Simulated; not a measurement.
# P on Ru(0001): change of the work function, part 2 of 4

Wanted: Δφ(θ) for P/Ru(0001), starting from the fcc site.

Plane-wave DFT, PBE, built-in PAW.

So far, work function, upper face (eV): step 2 (the clean slab) 5.05.

## (3) Adsorbate added, k-mesh 4×4×1, coverage 0.111 ML

System of this step: P/Ru(0001). The cell holds 37 atoms: 36 Ru and 1 P. Cell: a = 8.100 Å, b = 8.100 Å, c = 26.470 Å, α = 90.0°, β = 90.0°, γ = 60.0°. Vacuum lies along c.

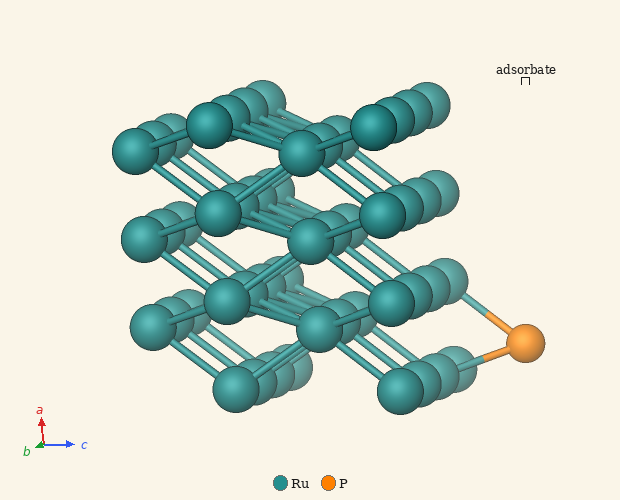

The cell of this step (ruthenium teal, phosphorus orange). Bonds to atoms that aren't drawn are left out. Some periodic images of atoms are drawn too.

The clean slab as it ended is repeated in the plane and the adsorbate is set on one face; the cell's size fixes the coverage, and the k-mesh shrinks with it to keep the sampling density about even. Adsorbate and upper layers relax, since the dipole depends on the height.

File input.yaml:

```yaml
crystal:
  lattice:
    - [8.1, 0.0, 0.0]
    - [4.05, 7.0148057706, 0.0]
    - [0.0, 0.0, 26.4695397147]
  atoms:
    - { symbol: Ru, position: [0.2222222222, 0.2222222222, 0.3400134682] }
    - { symbol: Ru, position: [0.0, 0.0, 0.4208006683] }
    - { symbol: Ru, position: [0.2222222222, 0.2222222222, 0.5023203612] }
    - { symbol: Ru, position: [0.0, 0.0, 0.581094625] }
    - { symbol: Ru, position: [0.2222222222, 0.5555555556, 0.3400134682] }
    - { symbol: Ru, position: [0.0, 0.3333333333, 0.4208006683] }
    - { symbol: Ru, position: [0.2222222222, 0.5555555556, 0.5023203612] }
    - { symbol: Ru, position: [0.0, 0.3333333333, 0.581094625] }
    - { symbol: Ru, position: [0.2222222222, 0.8888888889, 0.3400134682] }
    - { symbol: Ru, position: [0.0, 0.6666666667, 0.4208006683] }
    - { symbol: Ru, position: [0.2222222222, 0.8888888889, 0.5023203612] }
    - { symbol: Ru, position: [0.0, 0.6666666667, 0.581094625] }
    - { symbol: Ru, position: [0.5555555556, 0.2222222222, 0.3400134682] }
    - { symbol: Ru, position: [0.3333333333, 0.0, 0.4208006683] }
    - { symbol: Ru, position: [0.5555555556, 0.2222222222, 0.5023203612] }
    - { symbol: Ru, position: [0.3333333333, 0.0, 0.581094625] }
    - { symbol: Ru, position: [0.5555555556, 0.5555555556, 0.3400134682] }
    - { symbol: Ru, position: [0.3333333333, 0.3333333333, 0.4208006683] }
    - { symbol: Ru, position: [0.5555555556, 0.5555555556, 0.5023203612] }
    - { symbol: Ru, position: [0.3333333333, 0.3333333333, 0.581094625] }
    - { symbol: Ru, position: [0.5555555556, 0.8888888889, 0.3400134682] }
    - { symbol: Ru, position: [0.3333333333, 0.6666666667, 0.4208006683] }
    - { symbol: Ru, position: [0.5555555556, 0.8888888889, 0.5023203612] }
    - { symbol: Ru, position: [0.3333333333, 0.6666666667, 0.581094625] }
    - { symbol: Ru, position: [0.8888888889, 0.2222222222, 0.3400134682] }
    - { symbol: Ru, position: [0.6666666667, 0.0, 0.4208006683] }
    - { symbol: Ru, position: [0.8888888889, 0.2222222222, 0.5023203612] }
    - { symbol: Ru, position: [0.6666666667, 0.0, 0.581094625] }
    - { symbol: Ru, position: [0.8888888889, 0.5555555556, 0.3400134682] }
    - { symbol: Ru, position: [0.6666666667, 0.3333333333, 0.4208006683] }
    - { symbol: Ru, position: [0.8888888889, 0.5555555556, 0.5023203612] }
    - { symbol: Ru, position: [0.6666666667, 0.3333333333, 0.581094625] }
    - { symbol: Ru, position: [0.8888888889, 0.8888888889, 0.3400134682] }
    - { symbol: Ru, position: [0.6666666667, 0.6666666667, 0.4208006683] }
    - { symbol: Ru, position: [0.8888888889, 0.8888888889, 0.5023203612] }
    - { symbol: Ru, position: [0.6666666667, 0.6666666667, 0.581094625] }
    - { symbol: P, position: [0.1111111111, 0.1111111111, 0.6599865318] }
kpoints:
  mp_grid: { grid: [4, 4, 1] }
hamiltonian:
  xc: pbe
scf:
  occupations: { method: fermi_dirac, width: 0.1 }
  convergence: { dr2_threshold: 1.0e-08 }
efield:
  axis: 3
  dipole_correction: true
  ramp_position: 0.97
  ramp_width: 0.06
relax:
  f_tol: 0.02
  max_steps: 60
  constraints:
    - { sites: [0, 1, 4, 5, 8, 9, 12, 13, 16, 17, 20, 21, 24, 25, 28, 29, 32, 33] }
output:
  write_potential: true
  write_density: true
  volumetric_format: npy
```

Command:

```sh
$ dft run input.yaml --threads 4 --pin off --max-ram 16384MiB --backend cpu --events-out ev --progress --plain --runs-dir out
```

Numbers of over 12 decimals in the logs are rounded to 6 here.

Output:

```text
[...]
Crystal: 37 atoms, lattice volume = 1503.997 Å³
Basis set: ecut = 420 eV, 29435 PW (Γ), exchange–correlation on 120×120×360 points (8 copies of the dense FFT grid, shifted against one another)
Bands: 349, of which v1, the nominal top of the filled ones, is band 291 counted from 1 (290 counted from 0)
Symmetry: 6 space group operations
[...]
k-points: 4 of 16 (time reversal used)
[...]
SCF iter   1: F=—  HF=-212371.502724 eV  |F-HF|=—  |Δ(HF+E_count)|=         —  Δρ=9.19e-3  dr2=7.23e0  ethr=1.77e-3  p=0.021 e·Å  D=2.57e-3 V/Å  ΔV_dip=-0.07 eV  dr2_dipole=8.25e-2  V_vac-E_F(+/−)=4.67/4.74 eV  ⟨swp⟩=7.8  Hψ=5762  notcnv=0  defer=1
[...]
SCF iter  10: F=-212371.294849 eV  HF=-212371.294849 eV  |F-HF|=4.12e-8  |Δ(HF+E_count)|=   6.82e-8  Δρ=5.87e-7  dr2=9.38e-9  ethr=1.72e-12  p=-0.053 e·Å  D=-6.43e-3 V/Å  ΔV_dip=0.17 eV  dr2_dipole=5.82e-10  V_vac-E_F(+/−)=5.24/5.07 eV  ⟨swp⟩=10.5  Hψ=10007  notcnv=0
SCF 1 converged in 10 iterations: F = -212371.294849 eV  dr2 = 9.38e-9
[...]
relax step   1: F+E_penalty+E_count = -212371.29484882 eV  Δ(F+E_penalty+E_count) = +0.000e0 eV  max|allowed force component| = 3.149e0 eV/Å  Δτ_max = 0.0000 Å  (10 SCF iters, accepted)
[...]
SCF iter   9: F=-212371.935437 eV  HF=-212371.935437 eV  |F-HF|=3.46e-7  |Δ(HF+E_count)|=   5.11e-7  Δρ=8.34e-7  dr2=9.93e-9  ethr=1.72e-12  p=-0.042 e·Å  D=-5.10e-3 V/Å  ΔV_dip=0.13 eV  dr2_dipole=1.51e-10  V_vac-E_F(+/−)=5.21/5.07 eV  ⟨swp⟩=10.8  Hψ=10413  notcnv=0
SCF 2 converged in 9 iterations: F = -212371.935437 eV  dr2 = 9.93e-9
[...]
relax step   2: F+E_penalty+E_count = -212371.93543711 eV  Δ(F+E_penalty+E_count) = -6.406e-1 eV  max|allowed force component| = 1.200e0 eV/Å  Δτ_max = 0.1987 Å  (9 SCF iters, accepted)
SCF iter   1: F=—  HF=-212372.031067 eV  |F-HF|=—  |Δ(HF+E_count)|=         —  Δρ=2.33e-3  dr2=9.90e-2  ethr=6.14e-4  p=-0.042 e·Å  D=-5.10e-3 V/Å  ΔV_dip=0.13 eV  dr2_dipole=7.51e-4  V_vac-E_F(+/−)=5.21/5.08 eV  ⟨swp⟩=4.8  Hψ=3421  notcnv=0  defer=3
[...]
SCF iter   9: F=-212372.021213 eV  HF=-212372.021213 eV  |F-HF|=3.93e-8  |Δ(HF+E_count)|=   1.84e-7  Δρ=6.05e-7  dr2=9.44e-9  ethr=1.72e-12  p=-0.035 e·Å  D=-4.25e-3 V/Å  ΔV_dip=0.11 eV  dr2_dipole=6.95e-10  V_vac-E_F(+/−)=5.19/5.08 eV  ⟨swp⟩=7.8  Hψ=11125  notcnv=0
SCF 3 converged in 9 iterations: F = -212372.021213 eV  dr2 = 9.44e-9
[...]
relax step   3: F+E_penalty+E_count = -212372.02121334 eV  Δ(F+E_penalty+E_count) = -8.578e-2 eV  max|allowed force component| = 2.656e-1 eV/Å  Δτ_max = 0.1369 Å  (9 SCF iters, accepted)
[...]
relax step   4: F+E_penalty+E_count = -212372.02717065 eV  Δ(F+E_penalty+E_count) = -5.957e-3 eV  max|allowed force component| = 9.343e-2 eV/Å  Δτ_max = 0.0436 Å  (9 SCF iters, accepted)
[...]
relax step   5: F+E_penalty+E_count = -212372.02956639 eV  Δ(F+E_penalty+E_count) = -2.396e-3 eV  max|allowed force component| = 3.629e-2 eV/Å  Δτ_max = 0.0141 Å  (8 SCF iters, accepted)
SCF iter   1: F=—  HF=-212372.028228 eV  |F-HF|=—  |Δ(HF+E_count)|=         —  Δρ=6.65e-5  dr2=1.41e-4  ethr=6.21e-7  p=-0.037 e·Å  D=-4.49e-3 V/Å  ΔV_dip=0.12 eV  dr2_dipole=3.38e-6  V_vac-E_F(+/−)=5.19/5.07 eV  ⟨swp⟩=2.0  Hψ=2223  notcnv=0  defer=7
[...]
SCF iter   6: F=-212372.029690 eV  HF=-212372.029690 eV  |F-HF|=2.35e-8  |Δ(HF+E_count)|=   5.36e-8  Δρ=2.83e-7  dr2=1.57e-9  ethr=1.72e-12  p=-0.037 e·Å  D=-4.48e-3 V/Å  ΔV_dip=0.12 eV  dr2_dipole=2.60e-11  V_vac-E_F(+/−)=5.19/5.07 eV  ⟨swp⟩=10.0  Hψ=9877  notcnv=0
SCF 6 converged in 6 iterations: F = -212372.029690 eV  dr2 = 1.57e-9
relax step   6: F+E_penalty+E_count = -212372.02968982 eV  Δ(F+E_penalty+E_count) = -1.234e-4 eV  max|allowed force component| = 3.888e-3 eV/Å  Δτ_max = 0.0019 Å  (6 SCF iters, accepted)
NSCF: frozen V_eff on 4 k-points
[...]
SCF converged after 6 iterations
Free energy (F): -212372.029690 eV
[...]
Internal energy: -212370.629415 eV  (E = F + TS)
E sigma→0 (E₀):  -212371.329552 eV
Entropy (-TS):   -1.400275 eV (-37.845 meV/atom)
Fermi energy:    4.373363 eV
Dipole field:    D = -0.004483 V/Å  (p = -0.037261 e·Å, saw-weighted, corrected)
Work function:   Φ+ = 5.1925 eV   Φ− = 5.0738 eV
[...]
--- Forces (eV/Å), atoms counted from 1 ---
  atom   1  Ru     0.02002545     0.01156170     0.45490953
  atom   2  Ru     0.03553861     0.02051823    -0.33605280
  atom   3  Ru    -0.00082466    -0.00047612     0.00180993
  atom   4  Ru     0.00336709     0.00194399    -0.00253478
  atom   5  Ru    -0.04209719     0.02430482     0.54640067
  atom   6  Ru    -0.00000000    -0.04103646    -0.33605280
  atom   7  Ru    -0.00087485     0.00050509     0.00010765
  atom   8  Ru     0.00000000    -0.00388798    -0.00253478
  atom   9  Ru     0.00000000    -0.02312340     0.45490953
  atom  10  Ru     0.08571969    -0.04949029    -0.56557694
  atom  11  Ru     0.00000000     0.00095223     0.00180993
  atom  12  Ru    -0.00058559     0.00033809     0.00164567
  atom  13  Ru     0.00000000    -0.04860964     0.54640067
  atom  14  Ru    -0.03553861     0.02051823    -0.33605280
  atom  15  Ru     0.00000000    -0.00101019     0.00010765
  atom  16  Ru    -0.00336709     0.00194399    -0.00253478
  atom  17  Ru     0.04209719     0.02430482     0.54640067
  atom  18  Ru    -0.01520825    -0.00878049    -0.51288880
  atom  19  Ru     0.00087485     0.00050509     0.00010765
  atom  20  Ru     0.00080247     0.00046331     0.00037779
  atom  21  Ru    -0.03854444     0.02225364     0.41143282
  atom  22  Ru    -0.00000000     0.01756097    -0.51288880
  atom  23  Ru     0.00061739    -0.00035645    -0.00024676
  atom  24  Ru    -0.00000000    -0.00092662     0.00037779
  atom  25  Ru    -0.02002545     0.01156170     0.45490953
  atom  26  Ru    -0.00000000     0.09898057    -0.56557694
  atom  27  Ru     0.00082466    -0.00047612     0.00180993
  atom  28  Ru     0.00000000    -0.00067618     0.00164567
  atom  29  Ru     0.00000000    -0.04450728     0.41143282
  atom  30  Ru     0.01520825    -0.00878049    -0.51288880
  atom  31  Ru     0.00000000     0.00071291    -0.00024676
  atom  32  Ru    -0.00080247     0.00046331     0.00037779
  atom  33  Ru     0.03854444     0.02225364     0.41143282
  atom  34  Ru    -0.08571969    -0.04949029    -0.56557694
  atom  35  Ru    -0.00061739    -0.00035645    -0.00024676
  atom  36  Ru     0.00058559     0.00033809     0.00164567
  atom  37  P      0.00000000     0.00000000     0.00185221
  max |Σ_I F_I| component: 4.16e-6 eV/Å
--- Band table (eV) ---
  k-point 0: bands = [... 287 lower, 4.6627, 4.6627, 4.6854, 4.6872, 4.7011, 4.7011, 4.7115, 4.7445, ... 54 higher]
  k-point 1: bands = [... 287 lower, 4.3149, 4.3326, 4.3531, 4.4016, 4.4718, 4.5009, 4.5523, 4.5688, ... 54 higher]
  k-point 2: bands = [... 287 lower, 4.1053, 4.1713, 4.2987, 4.3339, 4.3804, 4.4396, 4.5346, 4.5675, ... 54 higher]
  k-point 3: bands = [... 287 lower, 4.1112, 4.1780, 4.2234, 4.2347, 4.3419, 4.4011, 4.4141, 4.4822, ... 54 higher]
--- Relaxed structure (6 steps of the walk, 6 accepted, 0 SCFs on fresh bases) ---
  F+E_penalty+E_count = -212372.02968982 eV   max|allowed force component| = 3.888e-3 eV/Å
  atoms:
    - { symbol: Ru, position: [0.222222, 0.222222, 0.3400134682] }
    - { symbol: Ru, position: [1.1111101403313758e-11, 1.1111101403313757e-11, 0.4208006683] }
    - { symbol: Ru, position: [0.221737, 0.221737, 0.502362] }
    - { symbol: Ru, position: [-0.00108161, -0.00108161, 0.583951] }
    - { symbol: Ru, position: [0.222222, 0.555556, 0.3400134682] }
    - { symbol: Ru, position: [1.1111139786024182e-11, 0.333333, 0.4208006683] }
    - { symbol: Ru, position: [0.221025, 0.556154, 0.502311] }
    - { symbol: Ru, position: [-0.00108161, 0.335497, 0.583951] }
    - { symbol: Ru, position: [0.222222, 0.888889, 0.3400134682] }
    - { symbol: Ru, position: [-2.2222168549745902e-11, 0.666667, 0.4208006683] }
    - { symbol: Ru, position: [0.221737, 0.889860, 0.502362] }
    - { symbol: Ru, position: [0.00115884, 0.666087, 0.580374] }
    - { symbol: Ru, position: [0.555556, 0.222222, 0.3400134682] }
    - { symbol: Ru, position: [0.333333, 1.1111101403313757e-11, 0.4208006683] }
    - { symbol: Ru, position: [0.556154, 0.221025, 0.502311] }
    - { symbol: Ru, position: [0.335497, -0.00108161, 0.583951] }
    - { symbol: Ru, position: [0.555556, 0.555556, 0.3400134682] }
    - { symbol: Ru, position: [0.333333, 0.333333, 0.4208006683] }
    - { symbol: Ru, position: [0.556154, 0.556154, 0.502311] }
    - { symbol: Ru, position: [0.335435, 0.335435, 0.580929] }
    - { symbol: Ru, position: [0.555556, 0.888889, 0.3400134682] }
    - { symbol: Ru, position: [0.333333, 0.666667, 0.4208006683] }
    - { symbol: Ru, position: [0.555850, 0.888742, 0.501220] }
    - { symbol: Ru, position: [0.335435, 0.662463, 0.580929] }
    - { symbol: Ru, position: [0.888889, 0.222222, 0.3400134682] }
    - { symbol: Ru, position: [0.666667, -2.2222234688031943e-11, 0.4208006683] }
    - { symbol: Ru, position: [0.889860, 0.221737, 0.502362] }
    - { symbol: Ru, position: [0.666087, 0.00115884, 0.580374] }
    - { symbol: Ru, position: [0.888889, 0.555556, 0.3400134682] }
    - { symbol: Ru, position: [0.666667, 0.333333, 0.4208006683] }
    - { symbol: Ru, position: [0.888742, 0.555850, 0.501220] }
    - { symbol: Ru, position: [0.662463, 0.335435, 0.580929] }
    - { symbol: Ru, position: [0.888889, 0.888889, 0.3400134682] }
    - { symbol: Ru, position: [0.666667, 0.666667, 0.4208006683] }
    - { symbol: Ru, position: [0.888742, 0.888742, 0.501220] }
    - { symbol: Ru, position: [0.666087, 0.666087, 0.580374] }
    - { symbol: P, position: [0.111111, 0.111111, 0.648620] }
```

Wall time 11 min (4 threads of Arm Neoverse V1, shared host); peak memory 8.8 GiB; 33 min of CPU time.

Relaxation path:

```tsv
step	energy less that of the first step (eV)	largest force component (eV/Å)
1	0.0000	3.1494
2	-0.6406	1.2000
3	-0.7264	0.2656
4	-0.7323	0.0934
5	-0.7347	0.0363
6	-0.7348	0.0039
```

Forces are held to the 6 operations that the run works with; a distortion that breaks them can't arise in this run.

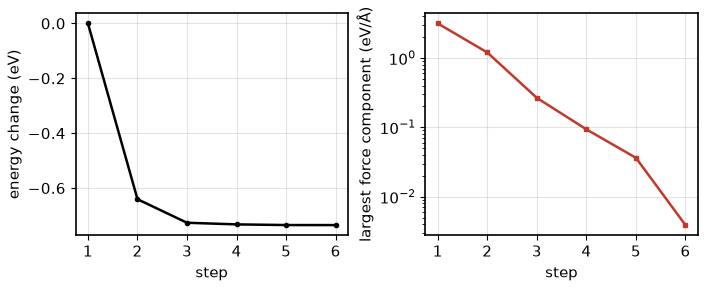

Energy and largest force along the relaxation.

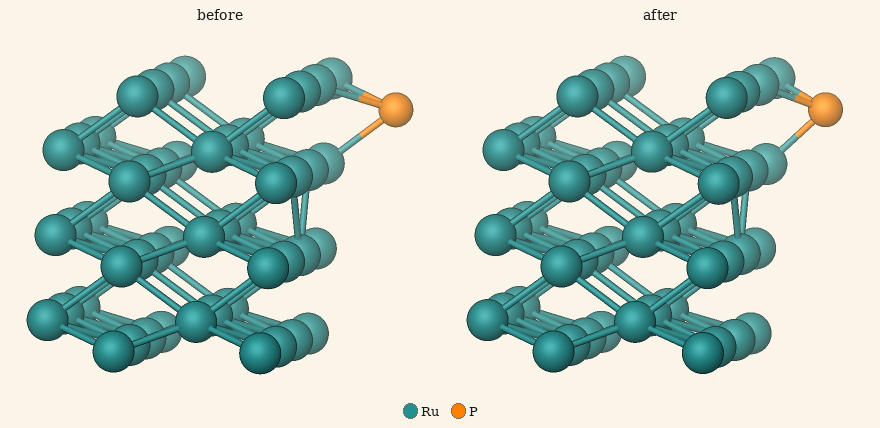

The structure before and after the relaxation, drawn at the same scale. Bonds to atoms that aren't drawn are left out.

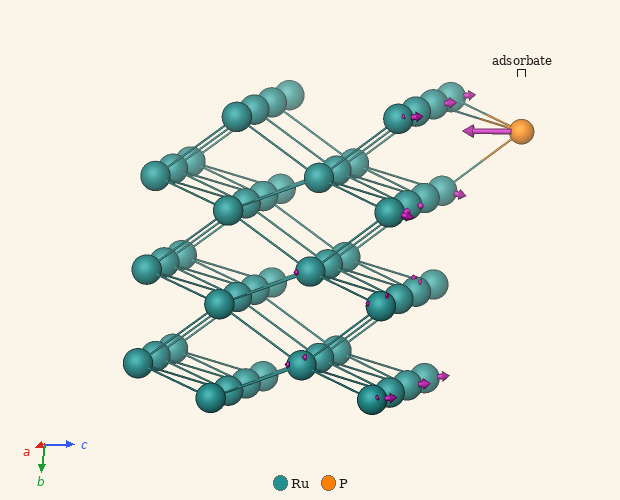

Displacements in the relaxation, exaggerated; the longest in the cell stands for 0.30 Å. Bonds to atoms that aren't drawn are left out. Some periodic images of atoms are drawn too.

The atoms that moved most (Å):

```tsv
atom	dx	dy	dz	length
P37	0.000	0.000	-0.301	0.301
Ru16	0.013	-0.008	0.076	0.077
Ru4	-0.013	-0.008	0.076	0.077
Ru8	0.000	0.015	0.076	0.077
Ru24	0.000	-0.029	-0.004	0.030
Ru20	0.026	0.015	-0.004	0.030
Ru32	-0.026	0.015	-0.004	0.030
Ru23	0.002	-0.001	-0.029	0.029
```

The relaxed structure:

```xyz
37
Lattice="8.1000 0.0000 0.0000 4.0500 7.0148 0.0000 0.0000 0.0000 26.4695" Properties=species:S:1:pos:R:3
Ru    2.7000    1.5588    9.0000
Ru    0.0000    0.0000   11.1384
Ru    2.6941    1.5554   13.2973
Ru   -0.0131   -0.0076   15.4569
Ru    4.0500    3.8971    9.0000
Ru    1.3500    2.3383   11.1384
Ru    4.0427    3.9013   13.2959
Ru    1.3500    2.3534   15.4569
Ru    5.4000    6.2354    9.0000
Ru    2.7000    4.6765   11.1384
Ru    5.4000    6.2422   13.2973
Ru    2.7070    4.6725   15.3622
Ru    5.4000    1.5588    9.0000
Ru    2.7000    0.0000   11.1384
Ru    5.4000    1.5504   13.2959
Ru    2.7131   -0.0076   15.4569
Ru    6.7500    3.8971    9.0000
Ru    4.0500    2.3383   11.1384
Ru    6.7573    3.9013   13.2959
Ru    4.0755    2.3530   15.3769
Ru    8.1000    6.2354    9.0000
Ru    5.4000    4.6765   11.1384
Ru    8.1018    6.2344   13.2671
Ru    5.4000    4.6470   15.3769
Ru    8.1000    1.5588    9.0000
Ru    5.4000    0.0000   11.1384
Ru    8.1059    1.5554   13.2973
Ru    5.4000    0.0081   15.3622
Ru    9.4500    3.8971    9.0000
Ru    6.7500    2.3383   11.1384
Ru    9.4500    3.8992   13.2671
Ru    6.7245    2.3530   15.3769
Ru   10.8000    6.2354    9.0000
Ru    8.1000    4.6765   11.1384
Ru   10.7982    6.2344   13.2671
Ru    8.0930    4.6725   15.3622
P     1.3500    0.7794   17.1687
```

Numbers from this step:

```yaml
energy_at_zero_smearing: -212371.3296 eV
work_function_upper_face: 5.192 eV
work_function_lower_face: 5.074 eV
dipole_along_the_normal: -0.03726 e·Å
step_between_the_vacuum_levels: 0.1187 eV
```

Running mean over 2.138 Å of the planar mean; the ramp of the sawtooth is left out. Table of electron's electrostatic potential energy less the Fermi level by z:

```tsv
z (Å)	electron's electrostatic potential energy less the Fermi level (eV)
4	5.07
6	4.98
8	-6.26
10	-14.7
12	-14.8
14	-15.1
16	-12.0
18	3.89
20	5.18
22	5.19
```

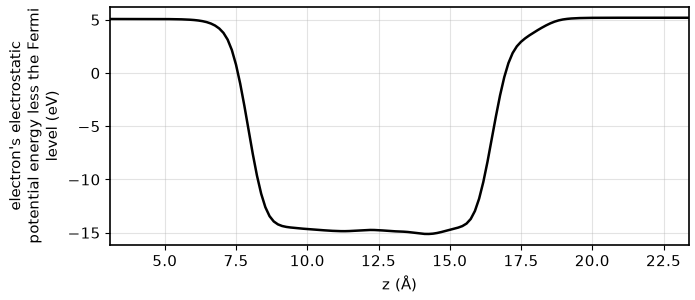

Electron's electrostatic potential energy less the Fermi level, plotted against z.

The relaxation took 6 steps and lowered the energy by 0.73 eV; the largest force on the free atoms ends at 0.0039 eV/Å.

The covered face has 5.19 eV, +0.15 eV against the clean one; the bare back face has moved by -0.00 eV, a measure of how thin the slab is.

(Part 2 of 4 ends here.)

[Logs are printed without paths, hosts, clocks, repeated set-up lines and the standing remarks that a program may print on its own settings, such as how far it seeks lower states.]

[Hosts, paths, dates, database ids (printed as entryN), source tags and the programs' standing remarks are cut or masked in the printed files.]

[Maps of the electrostatic potential energy from the program leave out the sawtooth potential of an applied field or a dipole correction, so their vacuum need not be flat; planar profiles and work functions include it.]
